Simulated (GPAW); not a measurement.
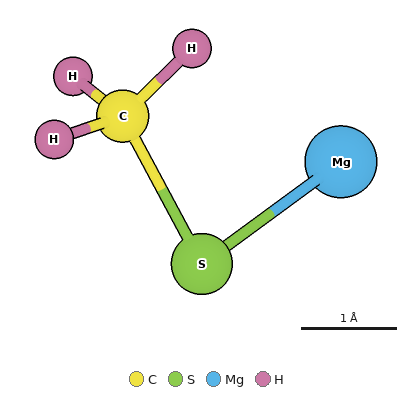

The structure as given in the input (ball-and-stick view, seen at a tilt). Sticks mark near contacts. Bond lengths as drawn: C–H 1.09 Å, C–S 1.83 Å and Mg–S 2.39 Å.

Run report: CH₃MgS, property calculation

The run: property calculation of CH₃MgS, multiplicity 2, SMILES C[S][Mg]. Method and program: PBE/real-space grid, UKS, scalar-relativistic datasets (GPAW 26.7.0).

The geometry comes from this level: GFN2-xTB.

The program's output:
```
__  _  _
 | _ |_)|_||  |
 |__||  | ||/\| - 26.7.0

units:  Angstrom and eV
cores:  1
OpenMP: False

Versions:
  Python: 3.12.14
  ASE:    3.29.0
  Numpy:  2.5.5
  Scipy:  1.18.1
  Libxc:  7.0.0

Input parameters:
  mode=FD(),
  h=0.18,
  maxiter=150,
  occupations=Occupations(name='fermi-dirac', width=0.0, fixmagmom=True),
  symmetry=Symmetry(point_group=False, time_reversal=False),
  xc=XC(name='PBE')

Diagonalizing LCAO Hamiltonian
Converting LCAO to fd mode
         .----------------------------------.
        /|                                  |
       / |                                  |
      /  |                                  |
     /   |                                  |
    /    |                                  |
   /     |                                  |
  /      |                                  |
 *       |                                  |
 |       |                                  |
 |       |                                  |
 |       |             H  Mg                |
 |       |         HSC                      |
 |       |             H                    |
 |       |                                  |
 |       |                                  |
 |       .----------------------------------.
 |      /                                  /
 |     /                                  /
 |    /                                  /
 |   /                                  /
 |  /                                  /
 | /                                  /
 |/                                  /
 *----------------------------------*

Atoms  # Å, Bohr magnetons
|   | symbol |        x |        y |        z |    initial magnetic moments |
|---|--------|----------|----------|----------|-----------------------------|
| 0 |      C | 6.507530 | 7.098610 | 6.378720 | ( 0.0000,  0.0000,  0.3333) |
| 1 |      S | 6.395340 | 5.533550 | 7.313220 | ( 0.0000,  0.0000,  0.3333) |
| 2 |     Mg | 8.731090 | 5.500000 | 7.835300 | ( 0.0000,  0.0000,  0.3333) |
| 3 |      H | 6.897570 | 7.891860 | 7.021330 | ( 0.0000,  0.0000,  0.0000) |
| 4 |      H | 7.142080 | 6.964370 | 5.500000 | ( 0.0000,  0.0000,  0.0000) |
| 5 |      H | 5.500000 | 7.352910 | 6.062450 | ( 0.0000,  0.0000,  0.0000) |

Unit cell  # Å
| periodic |         x |         y |         z |   lengths |    angles |
|----------|-----------|-----------|-----------|-----------|-----------|
|       no | 14.231090 |  0.000000 |  0.000000 | 14.231090 | 90.000000 |
|       no |  0.000000 | 13.391860 |  0.000000 | 13.391860 | 90.000000 |
|       no |  0.000000 |  0.000000 | 13.335300 | 13.335300 | 90.000000 |

Number of symmetries: 1
Symmetry operations  # r_c * U_cc + t_c -> r_c
|   | kind |            matrix            |
|---|------|------------------------------|
| 0 |  E   |  1, 0, 0,  0, 1, 0,  0, 0, 1 |

BZ-sampling:
  Number of BZ points: 1
  Number of IBZ points: 1

  Monkhorst-Pack size: [1, 1, 1]
  Monkhorst-Pack shift: [0, 0, 0]

K-points  # in reciprocal-cell coordinates
|   |                                coordinates |     weight |
|---|--------------------------------------------|------------|
| 0 | (  0.00000000,   0.00000000,   0.00000000) | 1.00000000 |

Uniform wave function grid shape: (np.int64(79), np.int64(75), np.int64(75))
Spin-components: 2 (collinear spins)
Bands:           19
Projectors:      24
Spin-degeneracy: 1
Datatype:        float64

  Storage: CPU
  Wave functions: 135_090_000 bytes (135_090_000 per core)

Parallelization:
  kpt:    1
  domain: 1
  band:   1

Density:
  Valence electrons: 23.0
  Components: 2
  Grid points: [80 76 76]
  Charge: 0.0  # |e|

Potential:
  Grid points: [80 76 76]

species:
  C:
    name:    Carbon
    Z:       6.0
    valence: 4
    core:    2
    charge:  0.0  # [|e|]
    file:    C.PBE.gz
    compensation charges:
      type: gauss
      rc: 0.20  # [Å]
      lmax: 2
    cutoffs:
      filter: 1.14  # [Å]
      core: 1.14  # [Å]
    projectors
    | kind |    occ | energy [eV] | rcut [Å] |
    |------|--------|-------------|----------|
    |   2s |  2.000 |     -13.751 |    0.635 |
    |   2p |  2.000 |      -5.284 |    0.635 |
    |    s |        |      13.461 |    0.635 |
    |    p |        |      21.927 |    0.635 |
    |    d |        |       0.000 |    0.635 |

    Using partial waves for C as LCAO basis

  S:
    name:    Sulfur
    Z:       16.0
    valence: 6
    core:    10
    charge:  0.0  # [|e|]
    file:    S.PBE.gz
    compensation charges:
      type: gauss
      rc: 0.24  # [Å]
      lmax: 2
    cutoffs:
      filter: 1.77  # [Å]
      core: 1.66  # [Å]
    projectors
    | kind |    occ | energy [eV] | rcut [Å] |
    |------|--------|-------------|----------|
    |   3s |  2.000 |     -17.254 |    0.974 |
    |   3p |  4.000 |      -7.008 |    0.979 |
    |    s |        |       9.957 |    0.974 |
    |    p |        |      20.203 |    0.979 |
    |    d |        |       0.000 |    0.900 |

    Using partial waves for S as LCAO basis

  Mg:
    name:    Magnesium
    Z:       12.0
    valence: 10
    core:    2
    charge:  0.0  # [|e|]
    file:    Mg.PBE.gz
    compensation charges:
      type: gauss
      rc: 0.33  # [Å]
      lmax: 2
    cutoffs:
      filter: 1.86  # [Å]
      core: 0.54  # [Å]
    projectors
    | kind |    occ | energy [eV] | rcut [Å] |
    |------|--------|-------------|----------|
    |   2s |  2.000 |     -79.840 |    1.090 |
    |   3s |  2.000 |      -4.705 |    1.090 |
    |   2p |  6.000 |     -46.613 |    1.085 |
    |   3p |  0.000 |      -1.330 |    1.085 |
    |    d |        |       0.000 |    1.037 |

    Using partial waves for Mg as LCAO basis

  H:
    name:    Hydrogen
    Z:       1.0
    valence: 1
    core:    0
    charge:  0.0  # [|e|]
    file:    H.PBE.gz
    compensation charges:
      type: gauss
      rc: 0.15  # [Å]
      lmax: 2
    cutoffs:
      filter: 0.85  # [Å]
      core: 0.53  # [Å]
    projectors
    | kind |    occ | energy [eV] | rcut [Å] |
    |------|--------|-------------|----------|
    |   1s |  1.000 |      -6.494 |    0.476 |
    |    s |        |      20.717 |    0.476 |
    |    p |        |       0.000 |    0.476 |

    Using partial waves for H as LCAO basis

Reference energy: -17372.363388  # eV

eigensolver:
  PPCG
  Converge bands: occupied
  niter=2

density mixing:
  MSR1-Mixer
  Pratt-step length: 0.05
  Maximum mixing coefficient: 0.75
  Old densities: 10
  SVD Regularization: 0.005
  Good broyden scale: 1.0
  Trust region scale: 1.0
  Backstep threshold: 4.0
  History deletion threshold: 6.0
  Fourier metric: weight=20.0, sigma=0.015

occupation numbers:
  Fixed magnetic moment: 1.000
  # Zero width

FastPoissonSolver using
    Stencil: 6*3+1=19 point O(h^6) finite-difference Laplacian
    FFT axes: []
    FST axes: [np.int64(1), np.int64(2), np.int64(0)]

xc functional:
  name: PBE with 2 nearest neighbor stencil
interpolation: tri-quintic # 5. degree polynomial

Initialization done in: 8.040 s

convergence criteria:
- Maximum [total energy] change in last 3 cyles: 0.0005 eV / valence electron
- Maximum integral of absolute [dens]ity change: 0.0001 electrons / valence electron
- Maximum integral of absolute [eigenst]ate change: 4e-08 eV^2 / valence electron
maximum number of iterations: 150

SCF iterations
|iter     |     time |      energy | eigst |  dens |  magmom |
|---------|----------|-------------|-------|-------|---------|
|iter:   1| 00:00:13 |  -26.984392 | +1.04 |       |  +0.9687|
|iter:   2| 00:00:23 |  -26.500050 | -0.21 | -0.69 |  +0.9702|
|iter:   3| 00:00:32 |  -24.478934 | +0.25 | -0.72 |  +0.9908|
|iter:   4| 00:00:42 |  -24.415769 | -0.23 | -1.22 |  +0.9952|
|iter:   5| 00:00:52 |  -24.419413 | -1.17 | -1.55 |  +0.9988|
|iter:   6| 00:01:01 |  -24.420642c| -2.01 | -2.02 |  +0.9995|
|iter:   7| 00:01:12 |  -24.421310c| -2.70 | -2.33 |  +0.9998|
|iter:   8| 00:01:22 |  -24.421475c| -3.30 | -2.72 |  +1.0000|
|iter:   9| 00:01:33 |  -24.421492c| -4.00 | -3.30 |  +1.0000|
|iter:  10| 00:01:42 |  -24.421497c| -4.51 | -3.65 |  +1.0000|
|iter:  11| 00:01:53 |  -24.421499c| -4.99 | -4.00c|  +1.0000|
|iter:  12| 00:02:04 |  -24.421499c| -5.64 | -4.41c|  +1.0000|
|iter:  13| 00:02:15 |  -24.421499c| -6.14 | -4.83c|  +1.0000|
|iter:  14| 00:02:27 |  -24.421499c| -6.71 | -5.15c|  +1.0000|
|iter:  15| 00:02:38 |  -24.421499c| -7.35 | -5.55c|  +1.0000|
|iter:  16| 00:02:45 |  -24.421499c| -7.65c| -5.72c|  +1.0000|

Converged in 16 steps
SCF loop duration: 156.841 s (9.803 s/step)
Energy contributions relative to reference atoms: (reference = -17372.363388)

Energy contributions:
  Kinetic:          21.211521
  Coulomb:         -22.900388
  Zero:              0.198907
  External:          0.000000
  Xc:              -22.931539
  Entropy:           0.000000
  Spinorbit:         0.000000
  ----------------------------
  Free energy:     -24.421499
  Extrapolated:    -24.421499

dipole moment: (0.521668, 0.176682, 0.003213)  # |e|*Ang

Total magnetic moment: (0.000000, 0.000000, 0.999999)

Local magnetic moments
|        x |        y |         z |
|----------|----------|-----------|
| 0.000000 | 0.000000 | -0.000957 |  # C    0
| 0.000000 | 0.000000 |  0.097949 |  # S    1
| 0.000000 | 0.000000 |  0.127735 |  # Mg   2
| 0.000000 | 0.000000 |  0.000109 |  # H    3
| 0.000000 | 0.000000 |  0.000055 |  # H    4
| 0.000000 | 0.000000 |  0.000889 |  # H    5

Fermi levels: -4.476, -3.356
Eigenvalues  # (at kpt = [0.000, 0.000, 0.000])
| band index |      eig [eV] | occ [0-1] |      eig [eV] | occ [0-1] |
|------------|---------------|-----------|---------------|-----------|
|          0 |       -80.847 |     1.000 |       -80.765 |     1.000 |
|        ... |               |           |               |           |
|          3 |       -47.557 |     1.000 |       -47.452 |     1.000 |
|          4 |       -18.602 |     1.000 |       -18.547 |     1.000 |
|          5 |       -14.787 |     1.000 |       -14.689 |     1.000 |
|          6 |       -10.355 |     1.000 |       -10.322 |     1.000 |
|          7 |       -10.233 |     1.000 |       -10.230 |     1.000 |
|          8 |        -8.399 |     1.000 |        -8.348 |     1.000 |
|          9 |        -6.398 |     1.000 |        -6.097 |     1.000 |
|         10 |        -5.067 |     1.000 |        -5.016 |     1.000 |
|         11 |        -4.476 |     1.000 |        -3.356 |     0.000 |
|         12 |        -1.826 |     0.000 |        -1.180 |     0.000 |
|         13 |        -1.621 |     0.000 |        -0.865 |     0.000 |
|         14 |        -0.426 |     0.000 |        -0.082 |     0.000 |
|         15 |        -0.045 |     0.000 |         0.329 |     0.000 |
|         16 |         0.284 |     0.000 |         0.654 |     0.000 |
|         17 |         0.641 |     0.000 |         0.855 |     0.000 |
|         18 |         0.653 |     0.000 |         0.936 |     0.000 |

Gap: 0.541 eV
Transition (v -> c):
  (s=1, k=0, n=10, [0.00, 0.00, 0.00]) -> (s=0, k=0, n=11, [0.00, 0.00, 0.00])
No difference between direct/indirect transitions
vacuum-level: 0.000  # V
Energy                  -24.42150 eV

Forces  # eV/Ang
|        x |        y |        z |
|----------|----------|----------|
|  0.22209 | -0.08613 |  0.09675 |  # C    0
|  0.39268 | -0.43335 |  0.31918 |  # S    1
| -0.32715 | -0.10339 |  0.00068 |  # Mg   2
| -0.01253 |  0.24900 | -0.09634 |  # H    3
|  0.02082 |  0.18625 | -0.19150 |  # H    4
| -0.28092 |  0.17949 | -0.14175 |  # H    5

Force computation time: 0.288  # s
Forces (eV/Ang)
C     0.2221   -0.0861    0.0967
S     0.3927   -0.4334    0.3192
Mg   -0.3272   -0.1034    0.0007
H    -0.0125    0.2490   -0.0963
H     0.0208    0.1863   -0.1915
H    -0.2809    0.1795   -0.1418
Dipole                  2.646 D
Moments: [-0.001  0.098  0.128  0.     0.     0.001]
```

This output came from the following input.

Input (ch3mgs_sp.py):
```python
import numpy as np
from ase.io import read
from ase.units import Debye
from gpaw import GPAW

system = read("ch3mgs.xyz")
system.center(vacuum=5.5)
system.set_initial_magnetic_moments([0.333333, 0.333333, 0.333333, 0.0, 0.0, 0.0])

gpaw_calc = GPAW(mode="fd",
                 h=0.18,
                 xc="PBE",
                 occupations={"name": "fermi-dirac", "width": 0.0, "fixmagmom": True},
                 maxiter=150,
                 symmetry="off",
                 txt="-")
system.calc = gpaw_calc

energy = system.get_potential_energy()
print(f"Energy                  {energy:.5f} eV")
forces = system.get_forces()
print("Forces (eV/Ang)")
for symbol, f in zip(system.symbols, forces):
    print(f'{symbol:2} {f[0]:9.4f} {f[1]:9.4f} {f[2]:9.4f}')
dipole = system.get_dipole_moment() / Debye
print(f"Dipole                  {np.linalg.norm(dipole):.3f} D")
print("Moments:", system.get_magnetic_moments().round(3))
```

File ch3mgs.xyz:
```
6

C     -0.354740     0.375060    -0.306450
S     -0.466930    -1.190000     0.628050
Mg     1.868820    -1.223550     1.150130
H      0.035300     1.168310     0.336160
H      0.279810     0.240820    -1.185170
H     -1.362270     0.629360    -0.622720
```

Launched with:
```bash
python3 -u ch3mgs_sp.py | tee ch3mgs_sp.out
```

Summary:

```csv
quantity,value
outcome,converged
energy relative to the program's reference atoms,−24.4215 eV
largest force,0.666 eV/Å
dipole moment,2.65 D
hardware,"1 thread of Intel Xeon @ 2.70GHz, 189 GiB of memory available, shared host"
wall time,2.8 min
peak memory,1.5 GiB
```
